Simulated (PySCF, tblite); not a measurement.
# MnN₂H₄ (sextet): changes of charge, part 3 of 4

tblite 0.8.0 and PySCF 2.14.0. Atoms count from 0. Earlier steps stand in the parts before.

## Step 17: Geometry optimisation at BP86-D3(BJ)/ma-def2-SVP

This step treats MnN2H4−.

Job settings and geometry (Å):

```
{"job": {"xc": "BP86", "basis": "ma-def2-SVP", "d3": "d3bj", "grid": 1, "kind": "geom"}, "charge": -1, "multiplicity": 7}
Mn     0.728254    -1.129344    -0.010877
N      0.126047    -0.034904     1.478005
H     -0.428166     0.809265     1.266747
H      0.187165    -0.021659     2.498450
N     -0.010539    -0.135013    -1.507987
H     -0.045791    -0.193258    -2.528118
H     -0.543623     0.724539    -1.304584
```

Standard output:

```text
step   0  E = -1262.89062054  max force = 0.007616
step   1  E = -1262.89315920  max force = 0.003487
step   2  E = -1262.89421362  max force = 0.002161
step   3  E = -1262.89437936  max force = 0.001931
step   4  E = -1262.89446632  max force = 0.000742
step   5  E = -1262.89447260  max force = 0.000147
optimisation converged
```

Wall time 74 s (1 thread of Arm Neoverse V2, shared host).

Step by step:

| step | energy from step 0 (eV) | largest force component (eV/Å) |
| --- | --- | --- |
| 0 | 0.0000 | 0.3916 |
| 1 | -0.0691 | 0.1793 |
| 2 | -0.0978 | 0.1111 |
| 3 | -0.1023 | 0.0993 |
| 4 | -0.1046 | 0.0382 |
| 5 | -0.1048 | 0.0076 |

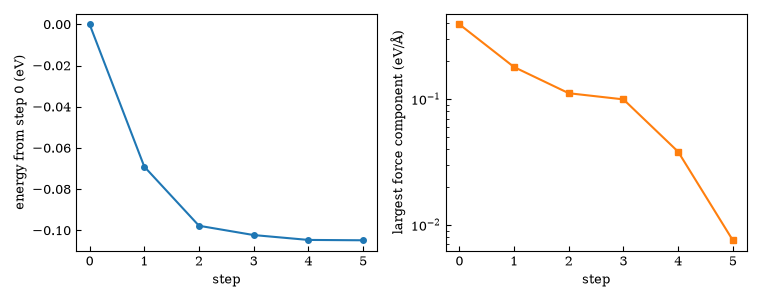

Energy and force, step by step.

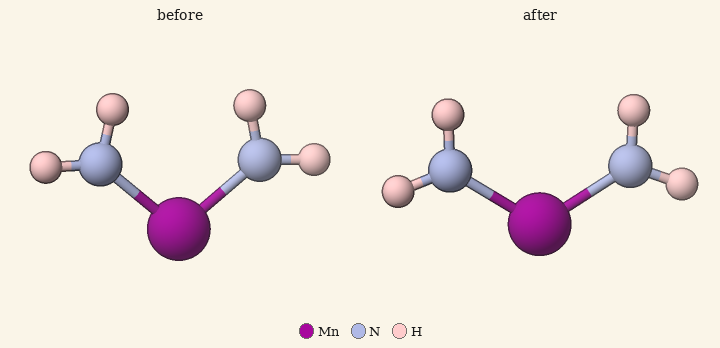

The geometry before (left) and after (right).

Close pairs (by a distance rule), those that changed most:

| bond | before (Å) | after (Å) | change (Å) |
| --- | --- | --- | --- |
| Mn0–N4 | 1.943 | 1.964 | +0.021 |
| Mn0–N1 | 1.944 | 1.964 | +0.021 |
| N1–H3 | 1.022 | 1.028 | +0.006 |
| N4–H5 | 1.022 | 1.028 | +0.006 |
| N4–H6 | 1.032 | 1.032 | +0.000 |
| N1–H2 | 1.032 | 1.032 | +0.000 |

The final coordinates are the input of the step that follows.

| at the end point | value |
| --- | --- |
| point group (found at 0.08 Å tolerance) | C2v |
| rotational constants (GHz, main isotopes) | 19.482, 5.167, 4.084 |
| ⟨S²⟩ | 12.009 |

## Step 18: Single point (MnN₂H₄ (sextet)): PBE0-D3(BJ)/ma-def2-SVP

Geometry: BP86-D3(BJ)/ma-def2-SVP, that of another charge or spin state.

Job settings and geometry (Å):

```
{"job": {"kind": "sp", "xc": "PBE0", "basis": "ma-def2-SVP", "d3": "d3bj", "grid": 2}, "charge": 0, "multiplicity": 6}
Mn     0.584026    -0.907720    -0.020391
N      0.023715    -0.043353     1.652364
H     -0.541592     0.818480     1.706106
H      0.230410    -0.347135     2.612495
N      0.027775    -0.022778    -1.683569
H      0.207382    -0.333616    -2.646919
H     -0.515932     0.853387    -1.728084
```

Standard output:

```text
coarse grid: 27584 points
cycle   1  E = -1252.8180954377  dE =  8.118e+00  |g| = 2.672e+00  |ddm| = 1.643e+01
cycle   2  E = -1224.5667561076  dE =  2.825e+01  |g| = 5.754e+00  |ddm| = 2.277e+01
cycle   3  E = -1249.4618985414  dE = -2.490e+01  |g| = 4.217e+00  |ddm| = 1.430e+01
cycle   4  E = -1252.0836812169  dE = -2.622e+00  |g| = 4.115e+00  |ddm| = 1.126e+00
cycle   5  E = -1251.6480510999  dE =  4.356e-01  |g| = 4.146e+00  |ddm| = 2.996e-01
cycle   6  E = -1251.4235954189  dE =  2.245e-01  |g| = 4.156e+00  |ddm| = 4.279e-01
cycle   7  E = -1251.4845159932  dE = -6.092e-02  |g| = 4.153e+00  |ddm| = 2.340e-01
cycle   8  E = -1251.4885580287  dE = -4.042e-03  |g| = 4.151e+00  |ddm| = 1.136e-01
cycle   9  E = -1251.5125249401  dE = -2.397e-02  |g| = 4.146e+00  |ddm| = 3.642e-01
cycle  10  E = -1183.0499426980  dE =  6.846e+01  |g| = 6.499e+00  |ddm| = 2.356e+01
cycle  11  E = -1254.5551295934  dE = -7.151e+01  |g| = 3.850e+00  |ddm| = 2.354e+01
cycle  12  E = -1252.7271942985  dE =  1.828e+00  |g| = 4.095e+00  |ddm| = 1.242e+00
cycle  13  E = -1252.9899222524  dE = -2.627e-01  |g| = 4.043e+00  |ddm| = 5.706e-01
cycle  14  E = -1255.3932143735  dE = -2.403e+00  |g| = 3.745e+00  |ddm| = 1.974e+00
cycle  15  E = -1255.8519455120  dE = -4.587e-01  |g| = 3.644e+00  |ddm| = 2.106e-01
cycle  16  E = -1255.9468987533  dE = -9.495e-02  |g| = 3.661e+00  |ddm| = 4.985e-01
cycle  17  E = -1256.0182103023  dE = -7.131e-02  |g| = 3.645e+00  |ddm| = 2.340e-02
cycle  18  E = -1253.9425285975  dE =  2.076e+00  |g| = 4.022e+00  |ddm| = 9.496e-01
cycle  19  E = -1246.1562811814  dE =  7.786e+00  |g| = 4.576e+00  |ddm| = 2.105e+01
cycle  20  E = -1261.5911503232  dE = -1.543e+01  |g| = 1.115e+00  |ddm| = 2.088e+01
cycle  21  E = -1262.0950270117  dE = -5.039e-01  |g| = 7.068e-01  |ddm| = 1.296e+00
cycle  22  E = -1262.3066004723  dE = -2.116e-01  |g| = 3.245e-01  |ddm| = 6.545e-01
cycle  23  E = -1262.3460002637  dE = -3.940e-02  |g| = 1.498e-01  |ddm| = 2.717e-01
cycle  24  E = -1262.3574740608  dE = -1.147e-02  |g| = 5.299e-02  |ddm| = 2.524e-01
cycle  25  E = -1262.3588578603  dE = -1.384e-03  |g| = 2.475e-02  |ddm| = 9.946e-02
cycle  26  E = -1262.3591527209  dE = -2.949e-04  |g| = 4.541e-03  |ddm| = 2.173e-02
cycle  27  E = -1262.3591717336  dE = -1.901e-05  |g| = 1.556e-03  |ddm| = 7.337e-03
cycle  28  E = -1262.3591768814  dE = -5.148e-06  |g| = 5.889e-04  |ddm| = 4.907e-03
final grid: 56728 points
cycle  29  E = -1262.3591214042  dE = -5.525e-08  |g| = 7.623e-04  |ddm| = 1.491e-03
cycle  30  E = -1262.3591208403  dE =  5.639e-07  |g| = 1.387e-03  |ddm| = 1.874e-03
cycle  31  E = -1262.3591217262  dE = -8.859e-07  |g| = 8.864e-05  |ddm| = 1.237e-03
cycle  32  E = -1262.3591217342  dE = -8.016e-09  |g| = 6.791e-05  |ddm| = 1.647e-04
converged SCF energy = -1262.3591217342
```

It took 41 s on 1 thread of Arm Neoverse V2, shared host.

## Step 19: Single point (MnN₂H₄−): PBE0-D3(BJ)/ma-def2-SVP

Geometry: BP86-D3(BJ)/ma-def2-SVP.

Settings changed since step 18:

```diff
@@ -1,2 +1,2 @@
-{"job": {"kind": "sp", "xc": "PBE0", "basis": "ma-def2-SVP", "d3": "d3bj", "grid": 2}, "charge": 0, "multiplicity": 6}
+{"job": {"kind": "sp", "xc": "PBE0", "basis": "ma-def2-SVP", "d3": "d3bj", "grid": 2}, "charge": -1, "multiplicity": 7}
 Mn     0.584026    -0.907720    -0.020391
```

Standard output:

```text
coarse grid: 27584 points
cycle   1  E = -1252.9256214130  dE =  8.011e+00  |g| = 2.687e+00  |ddm| = 2.140e+01
cycle   2  E = -1221.7674854214  dE =  3.116e+01  |g| = 5.870e+00  |ddm| = 2.635e+01
cycle   3  E = -1248.6151778678  dE = -2.685e+01  |g| = 4.255e+00  |ddm| = 1.255e+01
cycle   4  E = -1251.8713957536  dE = -3.256e+00  |g| = 4.142e+00  |ddm| = 3.046e+00
cycle   5  E = -1251.3167745756  dE =  5.546e-01  |g| = 4.178e+00  |ddm| = 4.609e-01
cycle   6  E = -1251.0346654937  dE =  2.821e-01  |g| = 4.198e+00  |ddm| = 3.780e-01
cycle   7  E = -1251.0471835125  dE = -1.252e-02  |g| = 4.193e+00  |ddm| = 3.268e-01
cycle   8  E = -1251.2005527201  dE = -1.534e-01  |g| = 4.182e+00  |ddm| = 6.293e-01
cycle   9  E = -1251.3217499748  dE = -1.212e-01  |g| = 4.177e+00  |ddm| = 7.772e-01
cycle  10  E = -1172.6992308616  dE =  7.862e+01  |g| = 5.276e+00  |ddm| = 2.961e+01
cycle  11  E = -1245.1580475871  dE = -7.246e+01  |g| = 4.655e+00  |ddm| = 3.009e+01
...
cycle  43  E = -1262.2706432200  dE = -5.982e-01  |g| = 3.885e-01  |ddm| = 1.065e+00
cycle  44  E = -1262.3663607268  dE = -9.572e-02  |g| = 1.653e-01  |ddm| = 1.030e+00
cycle  45  E = -1262.3810481366  dE = -1.469e-02  |g| = 5.307e-02  |ddm| = 2.685e-01
cycle  46  E = -1262.3831121636  dE = -2.064e-03  |g| = 2.209e-02  |ddm| = 1.012e-01
cycle  47  E = -1262.3836298295  dE = -5.177e-04  |g| = 8.116e-03  |ddm| = 7.202e-02
cycle  48  E = -1262.3836995524  dE = -6.972e-05  |g| = 2.655e-03  |ddm| = 3.750e-02
cycle  49  E = -1262.3837056880  dE = -6.136e-06  |g| = 8.204e-04  |ddm| = 9.431e-03
cycle  50  E = -1262.3837068968  dE = -1.209e-06  |g| = 5.828e-04  |ddm| = 6.983e-03
cycle  51  E = -1262.3837071662  dE = -2.694e-07  |g| = 1.039e-04  |ddm| = 2.538e-03
cycle  52  E = -1262.3837071741  dE = -7.938e-09  |g| = 2.212e-05  |ddm| = 2.190e-04
converged SCF energy = -1262.3837071741
```

It took 50 s on 1 thread of Arm Neoverse V2, shared host.

## Step 20: Single point (MnN2H4−): PBE0-D3(BJ)/ma-def2-SVP in water

Geometry: BP86-D3(BJ)/ma-def2-SVP.

Settings changed since step 19:

```diff
@@ -1,2 +1,2 @@
-{"job": {"kind": "sp", "xc": "PBE0", "basis": "ma-def2-SVP", "d3": "d3bj", "grid": 2}, "charge": -1, "multiplicity": 7}
+{"job": {"kind": "sp", "xc": "PBE0", "basis": "ma-def2-SVP", "d3": "d3bj", "grid": 2, "solvent": "water"}, "charge": -1, "multiplicity": 7}
 Mn     0.584026    -0.907720    -0.020391
```

Standard output:

```text
final grid: 56728 points
cycle   1  E = -1262.4653128099  dE = -9.391e-03  |g| = 4.104e-02  |ddm| = 7.940e-01
cycle   2  E = -1262.4651864888  dE =  1.263e-04  |g| = 5.824e-02  |ddm| = 2.277e-01
cycle   3  E = -1262.4668069852  dE = -1.620e-03  |g| = 5.137e-03  |ddm| = 7.959e-02
cycle   4  E = -1262.4668291919  dE = -2.221e-05  |g| = 4.815e-03  |ddm| = 2.198e-02
cycle   5  E = -1262.4668441122  dE = -1.492e-05  |g| = 7.334e-04  |ddm| = 1.121e-02
cycle   6  E = -1262.4668449577  dE = -8.455e-07  |g| = 1.195e-04  |ddm| = 4.726e-03
cycle   7  E = -1262.4668449872  dE = -2.952e-08  |g| = 4.396e-05  |ddm| = 1.249e-03
cycle   8  E = -1262.4668449899  dE = -2.706e-09  |g| = 1.371e-05  |ddm| = 3.557e-04
converged SCF energy = -1262.4668449899
```

It took 2.5 s on 1 thread of Arm Neoverse V2, shared host.

## Step 21: Changes of charge: PBE0-D3(BJ)/ma-def2-SVP

This step combines the energies above: geometries from BP86-D3(BJ)/ma-def2-SVP, zero-point and thermal terms from GFN2-xTB.

Job settings and geometry (Å):

```
{"job": {"kind": "rx", "dirs": [-1], "deep": 3, "geom": {"xc": "BP86", "basis": "ma-def2-SVP", "d3": "d3bj", "grid": 1}, "level": {"xc": "PBE0", "basis": "ma-def2-SVP", "d3": "d3bj", "solvents": ["water"]}}, "charge": 0, "multiplicity": 6}
Mn     0.021953    -0.025001    -0.008461
N      0.040903    -0.018561     1.880767
H     -0.765348     0.146595     2.495992
H      0.859415    -0.175768     2.481905
N     -0.032538     0.016884    -1.896528
H     -0.208235    -0.781666    -2.518898
H      0.090528     0.847334    -2.488986
```

Output (the driver's rows laid out field by field):

```text
ionisation and electron attachment, PBE0-D3(BJ)/ma-def2-SVP // BP86-D3(BJ)/ma-def2-SVP

row 1
  change                  reduction
  charge                  -1
  multiplicity            5
  vertical_ev             0.2632
  vertical_s2             6.556
  formula                 H4MnN2
  kept                    yes
  pieces                  1
  point_group             D2h
  adiabatic_electronic_ev 0.2254
  adiabatic_ev            0.2795
  free_energy_ev          0.2652
  s2                      6.545
  bonds_moved             0 1 1.889 1.926; 0 4 1.889 1.926
  spin_on                 0 Mn 3.998
  charge_moved            0 Mn -0.837
  vertical_back_ev        0.311
  relaxation_parent_ev    0.0856
  relaxation_ion_ev       -0.0377
  reorganisation_ev       0.0479
  faults                  relaxed_structure_higher_than_vertical
  solution                solvent water, absolute_potential_v 2.3197, solvation_parent_kj -26.84, solvation_ion_kj -225.07

row 2
  change                  reduction
  charge                  -1
  multiplicity            7
  vertical_ev             -0.1006
  vertical_s2             12.015
  formula                 H4MnN2
  kept                    yes
  pieces                  1
  point_group             C2v
  adiabatic_electronic_ev -0.0583
  adiabatic_ev            -0.0806
  free_energy_ev          -0.0877
  s2                      12.009
  bonds_moved             0 1 1.889 1.964; 0 4 1.889 1.964
  spin_on                 0 Mn 5.583; 1 N 0.19; 4 N 0.19
  charge_moved            0 Mn -0.634; 1 N -0.119; 4 N -0.119
  vertical_back_ev        0.669
  relaxation_parent_ev    0.7273
  relaxation_ion_ev       0.0423
  reorganisation_ev       0.7696
  solution                solvent water, absolute_potential_v 1.8964, solvation_parent_kj -26.84, solvation_ion_kj -218.28
```

Run time: 9.9 min. Hardware: 1 thread of Arm Neoverse V2, shared host.

Energy taken up on oxidation, or given off on reduction (eV; adiabatic with zero-point energy):

```csv
change,product,vertical,adiabatic,free energy,reorganisation,⟨S²⟩
reduction (multiplicity 5),"H4MnN2, multiplicity 5",0.26,0.28,0.27,0.05,6.54
reduction (multiplicity 7),"H4MnN2, multiplicity 7",-0.10,-0.08,-0.09,0.77,12.01
```

On reduction to multiplicity 5 charge changes most on Mn0 (-0.84 e); the spin sits on Mn0 (4.00); the bond Mn0–N1 goes from 1.889 to 1.926 Å; the absolute potential is 2.32 V in water.

On reduction to multiplicity 7 charge changes most on Mn0 (-0.63 e), N1 (-0.12 e), N4 (-0.12 e); the spin sits on Mn0 (5.58), N1 (0.19), N4 (0.19); the bond Mn0–N1 goes from 1.889 to 1.964 Å; the absolute potential is 1.90 V in water.

The driver flags rows whose values are rough: a relaxed structure above the vertical one (reduction).

## Step 22: Single point (MnN2H4 (sextet)): PBE0-D3(BJ)/def2-SV(P)

Geometry: BP86-D3(BJ)/ma-def2-SVP.

Job settings and geometry (Å):

```
{"job": {"kind": "sp", "xc": "PBE0", "basis": "def2-SV(P)", "d3": "d3bj", "grid": 2, "scf": {"conv": 0.1}}, "charge": 0, "multiplicity": 6}
Mn     0.021953    -0.025001    -0.008461
N      0.040903    -0.018561     1.880767
H     -0.765348     0.146595     2.495992
H      0.859415    -0.175768     2.481905
N     -0.032538     0.016884    -1.896528
H     -0.208235    -0.781666    -2.518898
H      0.090528     0.847334    -2.488986
```

Standard output:

```text
final grid: 56728 points
cycle   1  E = -1252.4457275771  dE =  8.540e+00  |g| = 2.624e+00  |ddm| = 9.592e+00
cycle   2  E = -1225.0581412863  dE =  2.739e+01  |g| = 5.253e+00  |ddm| = 1.178e+01
cycle   3  E = -1250.1444394112  dE = -2.509e+01  |g| = 4.151e+00  |ddm| = 5.494e+00
cycle   4  E = -1251.9214521927  dE = -1.777e+00  |g| = 4.058e+00  |ddm| = 5.329e-01
cycle   5  E = -1251.0942134447  dE =  8.272e-01  |g| = 4.082e+00  |ddm| = 4.517e-01
cycle   6  E = -1251.4590437117  dE = -3.648e-01  |g| = 4.058e+00  |ddm| = 2.518e-01
cycle   7  E = -1251.4518950524  dE =  7.149e-03  |g| = 4.057e+00  |ddm| = 2.646e-02
cycle   8  E = -1251.8417593703  dE = -3.899e-01  |g| = 4.061e+00  |ddm| = 8.020e-01
cycle   9  E = -1252.0204472480  dE = -1.787e-01  |g| = 4.052e+00  |ddm| = 8.572e-01
cycle  10  E = -1182.0397904514  dE =  6.998e+01  |g| = 6.741e+00  |ddm| = 1.479e+01
cycle  11  E = -1256.4453074438  dE = -7.441e+01  |g| = 3.365e+00  |ddm| = 1.475e+01
cycle  12  E = -1256.5470551900  dE = -1.017e-01  |g| = 2.383e+00  |ddm| = 3.471e+00
cycle  13  E = -1258.5974186600  dE = -2.050e+00  |g| = 2.138e+00  |ddm| = 5.167e+00
cycle  14  E = -1261.5495585216  dE = -2.952e+00  |g| = 1.267e+00  |ddm| = 3.731e+00
cycle  15  E = -1262.1970846728  dE = -6.475e-01  |g| = 5.024e-01  |ddm| = 1.020e+00
cycle  16  E = -1262.2942183356  dE = -9.713e-02  |g| = 2.976e-01  |ddm| = 6.413e-01
converged SCF energy = -1262.2942183356
```

Wall time 2.7 s (1 thread of Arm Neoverse V2, shared host).

It converged, yet the result is unsound: the SCF threshold of 0.1 Eh is far too loose.

## Step 23: Single point (MnN₂H₄− (quintet)): PBE0-D3(BJ)/def2-SV(P)

Geometry: BP86-D3(BJ)/ma-def2-SVP, that of another charge or spin state.

Settings changed since step 22:

```diff
@@ -1,2 +1,2 @@
-{"job": {"kind": "sp", "xc": "PBE0", "basis": "def2-SV(P)", "d3": "d3bj", "grid": 2, "scf": {"conv": 0.1}}, "charge": 0, "multiplicity": 6}
+{"job": {"kind": "sp", "xc": "PBE0", "basis": "def2-SV(P)", "d3": "d3bj", "grid": 2, "scf": {"conv": 0.1}}, "charge": -1, "multiplicity": 5}
 Mn     0.021953    -0.025001    -0.008461
```

Standard output:

```text
final grid: 56728 points
cycle   1  E = -1252.6213910358  dE =  8.364e+00  |g| = 2.652e+00  |ddm| = 9.862e+00
cycle   2  E = -1223.5610949784  dE =  2.906e+01  |g| = 5.332e+00  |ddm| = 1.198e+01
cycle   3  E = -1250.5484218045  dE = -2.699e+01  |g| = 4.122e+00  |ddm| = 5.673e+00
cycle   4  E = -1252.3911326503  dE = -1.843e+00  |g| = 4.046e+00  |ddm| = 7.902e-01
cycle   5  E = -1251.3104194157  dE =  1.081e+00  |g| = 4.165e+00  |ddm| = 1.306e+00
cycle   6  E = -1251.5926708767  dE = -2.823e-01  |g| = 4.096e+00  |ddm| = 4.786e-01
cycle   7  E = -1251.6245624255  dE = -3.189e-02  |g| = 4.091e+00  |ddm| = 9.120e-02
cycle   8  E = -1251.4921081262  dE =  1.325e-01  |g| = 4.093e+00  |ddm| = 1.070e-01
cycle   9  E = -1251.5190915824  dE = -2.698e-02  |g| = 4.089e+00  |ddm| = 4.221e-02
cycle  10  E = -1171.0898070776  dE =  8.043e+01  |g| = 5.632e+00  |ddm| = 1.723e+01
cycle  11  E = -1245.6318707751  dE = -7.454e+01  |g| = 4.791e+00  |ddm| = 1.684e+01
cycle  12  E = -1245.3539243813  dE =  2.779e-01  |g| = 4.853e+00  |ddm| = 5.585e-01
cycle  13  E = -1243.7993396143  dE =  1.555e+00  |g| = 4.884e+00  |ddm| = 2.430e+00
cycle  14  E = -1246.8177806487  dE = -3.018e+00  |g| = 4.757e+00  |ddm| = 1.646e+00
cycle  15  E = -1247.2273913050  dE = -4.096e-01  |g| = 4.735e+00  |ddm| = 2.350e-01
cycle  16  E = -1247.2402565283  dE = -1.287e-02  |g| = 4.738e+00  |ddm| = 4.083e-01
cycle  17  E = -1246.7680831346  dE =  4.722e-01  |g| = 4.754e+00  |ddm| = 2.247e-01
cycle  18  E = -1246.1860790633  dE =  5.820e-01  |g| = 4.584e+00  |ddm| = 1.949e+00
cycle  19  E = -1181.8496030089  dE =  6.434e+01  |g| = 7.111e+00  |ddm| = 2.280e+01
cycle  20  E = -1261.9160909937  dE = -8.007e+01  |g| = 7.333e-01  |ddm| = 2.305e+01
cycle  21  E = -1261.3491646959  dE =  5.669e-01  |g| = 1.100e+00  |ddm| = 4.795e+00
cycle  22  E = -1262.2790487579  dE = -9.299e-01  |g| = 2.654e-01  |ddm| = 4.317e+00
cycle  23  E = -1262.3181179952  dE = -3.907e-02  |g| = 1.138e-01  |ddm| = 3.870e-01
converged SCF energy = -1262.3181179952
```

Wall time 3.6 s (1 thread of Arm Neoverse V2, shared host).

The run ended normally, but its values are not to be used for the molecule: the SCF threshold of 0.1 Eh is far too loose.

## Step 24: Single point (MnN2H4 (sextet)): PBE0-D3(BJ)/def2-SV(P)

Geometry: BP86-D3(BJ)/ma-def2-SVP, that of another charge or spin state.

Job settings and geometry (Å):

```
{"job": {"kind": "sp", "xc": "PBE0", "basis": "def2-SV(P)", "d3": "d3bj", "grid": 2, "scf": {"conv": 0.1}}, "charge": 0, "multiplicity": 6}
Mn    -0.003861     0.003430    -0.015393
N      0.023987    -0.032807     1.909816
H     -0.474520     0.617730     2.529213
H      0.551152    -0.695766     2.490876
N     -0.027915     0.032012    -1.940746
H      0.463919    -0.625128    -2.558280
H     -0.519553     0.720232    -2.523906
```

Standard output:

```text
final grid: 56728 points
cycle   1  E = -1252.3238179190  dE =  8.635e+00  |g| = 2.618e+00  |ddm| = 9.595e+00
cycle   2  E = -1223.2264767804  dE =  2.910e+01  |g| = 5.051e+00  |ddm| = 1.194e+01
cycle   3  E = -1251.2291817491  dE = -2.800e+01  |g| = 4.085e+00  |ddm| = 6.194e+00
cycle   4  E = -1253.0390498703  dE = -1.810e+00  |g| = 3.974e+00  |ddm| = 5.313e-01
cycle   5  E = -1252.0948943877  dE =  9.442e-01  |g| = 4.042e+00  |ddm| = 5.082e-01
cycle   6  E = -1252.0485139229  dE =  4.638e-02  |g| = 4.045e+00  |ddm| = 9.619e-02
cycle   7  E = -1251.9628055144  dE =  8.571e-02  |g| = 4.049e+00  |ddm| = 6.291e-01
cycle   8  E = -1252.0605438151  dE = -9.774e-02  |g| = 4.041e+00  |ddm| = 5.652e-01
cycle   9  E = -1252.0483772626  dE =  1.217e-02  |g| = 4.042e+00  |ddm| = 8.885e-02
cycle  10  E = -1169.0773659615  dE =  8.297e+01  |g| = 5.565e+00  |ddm| = 1.475e+01
cycle  11  E = -1244.3223789537  dE = -7.525e+01  |g| = 4.743e+00  |ddm| = 1.486e+01
cycle  12  E = -1244.0968896373  dE =  2.255e-01  |g| = 4.764e+00  |ddm| = 1.144e-01
cycle  13  E = -1245.7555416663  dE = -1.659e+00  |g| = 4.832e+00  |ddm| = 7.584e-01
cycle  14  E = -1247.6437058513  dE = -1.888e+00  |g| = 4.711e+00  |ddm| = 9.461e-01
cycle  15  E = -1249.1349722873  dE = -1.491e+00  |g| = 4.540e+00  |ddm| = 1.159e+00
cycle  16  E = -1249.6210521740  dE = -4.861e-01  |g| = 4.482e+00  |ddm| = 4.001e-01
cycle  17  E = -1248.9854481977  dE =  6.356e-01  |g| = 4.564e+00  |ddm| = 6.994e-01
cycle  18  E = -1244.9192637407  dE =  4.066e+00  |g| = 4.822e+00  |ddm| = 1.504e+00
cycle  19  E = -1182.0855858480  dE =  6.283e+01  |g| = 7.147e+00  |ddm| = 1.682e+01
cycle  20  E = -1262.0677427010  dE = -7.998e+01  |g| = 7.215e-01  |ddm| = 1.666e+01
cycle  21  E = -1262.2849926048  dE = -2.172e-01  |g| = 2.856e-01  |ddm| = 8.931e-01
cycle  22  E = -1262.3218624104  dE = -3.687e-02  |g| = 1.405e-01  |ddm| = 4.103e-01
converged SCF energy = -1262.3218624104
```

It took 3.5 s on 1 thread of Arm Neoverse V2, shared host.

A normal end doesn't make this result sound: the SCF threshold of 0.1 Eh is far too loose.

[end of part 3 of 4]
